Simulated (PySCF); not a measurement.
**Run report: CH$_{7}$F$_{2}$Ge$_{2}$N, NMR shielding calculation**

The run: NMR shielding calculation of CH$_{7}$F$_{2}$Ge$_{2}$N. Method and program: GIAO mPW1PW91/pcSseg-1 NMR shielding, non-relativistic, gas phase (PySCF 2.14.0).

The geometry comes from this level: GFN2-xTB. Figures and captions count atoms from 1; the log counts them from 0 in places.

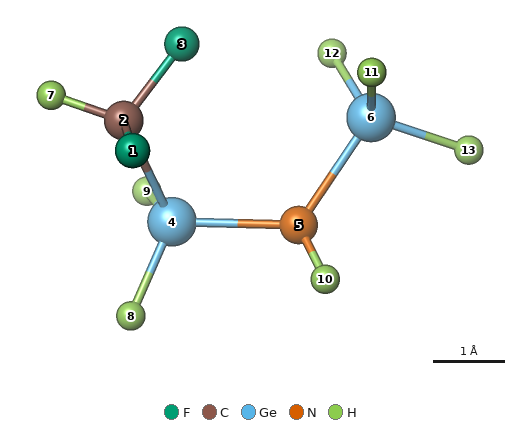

Figure 1. The input geometry (ball-and-stick view, seen at a tilt; atoms are numbered from 1 in the order of the input). Sticks mark near contacts.

## Input file
```
{"job": {"kind": "nmr", "xc": "mPW1PW91", "basis": "pcSseg-1", "pop": false}, "charge": 0, "multiplicity": 1}
F      2.032297     1.468315     0.284277
C      1.600507     0.330431     0.893331
F      0.538887     0.695705     1.674158
Ge     0.918931    -0.954034    -0.508038
N     -0.645352    -0.310037    -1.129456
Ge    -1.939017     0.384658    -0.021872
H      2.398576    -0.004478     1.566588
H      1.907582    -1.083594    -1.630557
H      0.658413    -2.258057     0.193604
H     -0.610677     0.123990    -2.040302
H     -1.648713     1.790889     0.399558
H     -2.020380    -0.538701     1.143272
H     -3.195443     0.355399    -0.842291
```

The first line tells a small driver script what to run in PySCF; the rest is the geometry in Å.

Machine: 1 CPU thread, shared host.

Command:
```bash
OMP_NUM_THREADS=1 python <driver script> task.json out
```

## Output
```
coarse grid: 53040 points
cycle   1  E = -4450.3864242686  dE = -7.735e-01  |g| = 1.380e+00  |ddm| = 3.409e+00
cycle   2  E = -4450.1850585115  dE =  2.014e-01  |g| = 1.684e+00  |ddm| = 1.480e+00
cycle   3  E = -4450.5412596589  dE = -3.562e-01  |g| = 2.734e-01  |ddm| = 1.081e+00
cycle   4  E = -4450.5549647444  dE = -1.371e-02  |g| = 8.852e-02  |ddm| = 2.376e-01
cycle   5  E = -4450.5561195001  dE = -1.155e-03  |g| = 1.830e-02  |ddm| = 7.050e-02
cycle   6  E = -4450.5561768232  dE = -5.732e-05  |g| = 5.405e-03  |ddm| = 1.428e-02
cycle   7  E = -4450.5561807703  dE = -3.947e-06  |g| = 7.539e-04  |ddm| = 3.508e-03
final grid: 109088 points
cycle   8  E = -4450.5562155179  dE = -9.683e-08  |g| = 7.343e-04  |ddm| = 2.010e-03
cycle   9  E = -4450.5562154573  dE =  6.066e-08  |g| = 9.943e-04  |ddm| = 1.289e-03
cycle  10  E = -4450.5562156281  dE = -1.708e-07  |g| = 1.328e-04  |ddm| = 6.960e-04
cycle  11  E = -4450.5562156320  dE = -3.851e-09  |g| = 3.401e-05  |ddm| = 1.341e-04
cycle  12  E = -4450.5562156322  dE = -1.864e-10  |g| = 4.083e-06  |ddm| = 2.494e-05
```

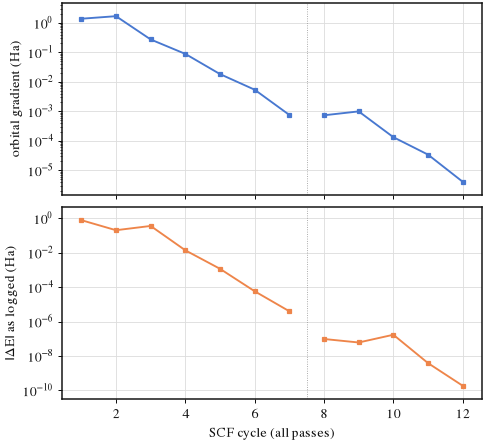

Figure 2. Convergence of the self-consistent field: orbital gradient and size of the energy change against the SCF cycle. The dotted line marks the change from a coarse to the final integration grid. The first 7 cycles use a coarse grid, the final grid takes over at cycle 8, and the field converges after 12 cycles in all.

```
converged SCF energy = -4450.5562156322

GIAO shielding tensors (ppm)
atom      isotropic    diamagn.    paramagn.     s11        s22        s33       span
  0 F      318.395     474.691    -156.297    186.944    315.536    452.704    265.760
  1 C       55.299     242.416    -187.117     31.763     64.341     69.794     38.031
  2 F      316.925     477.359    -160.434    195.231    304.802    450.741    255.510
  3 Ge    1414.529    2755.738   -1341.209   1297.200   1392.868   1553.521    256.321
  4 N      287.163     328.885     -41.722    263.389    279.515    318.586     55.198
  5 Ge    1449.939    2756.266   -1306.328   1321.397   1408.935   1619.484    298.087
  6 H       25.261      27.968      -2.707     22.428     24.524     28.830      6.402
  7 H       27.026      28.528      -1.502     20.694     21.547     38.835     18.141
  8 H       27.131      29.076      -1.945     20.349     22.193     38.851     18.502
  9 H       32.523      33.204      -0.682     21.357     29.115     47.096     25.739
 10 H       26.897      29.662      -2.766     19.501     23.282     37.907     18.405
 11 H       27.435      29.785      -2.350     21.016     23.664     37.626     16.610
 12 H       27.220      28.554      -1.334     19.767     22.391     39.502     19.735
```

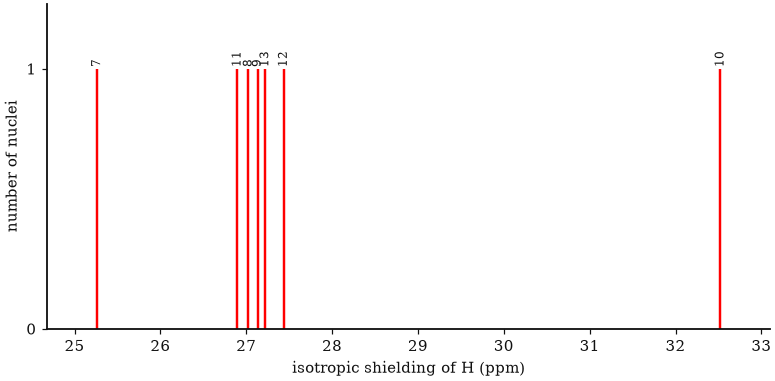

Figure 3. Isotropic shieldings of the hydrogen nuclei in this fixed geometry, labelled by atom number; shielding grows to the right, so chemical shift grows to the left. The least shielded is H7 (25.3 ppm), the most shielded H10 (32.5 ppm).

## Key numbers

```csv
quantity,value
outcome,converged
total energy,−4450.556216 hartree
HOMO,−7.13 eV
LUMO,0.26 eV
dipole moment,1.46 D
"isotropic shielding, F",316.9 to 318.4 ppm
"isotropic shielding, C",55.3 ppm
"isotropic shielding, Ge",1414.5 to 1449.9 ppm
"isotropic shielding, N",287.2 ppm
"isotropic shielding, H",25.3 to 32.5 ppm
wall time,29 s
peak memory,0.83 GiB
```

Settings chosen away from the usual ones: mPW1PW91/pcSseg-1. Spin–orbit coupling is left out, which matters for the heavy atoms.

Hardware used: one thread of Arm Neoverse V1. The machine was shared with other jobs.
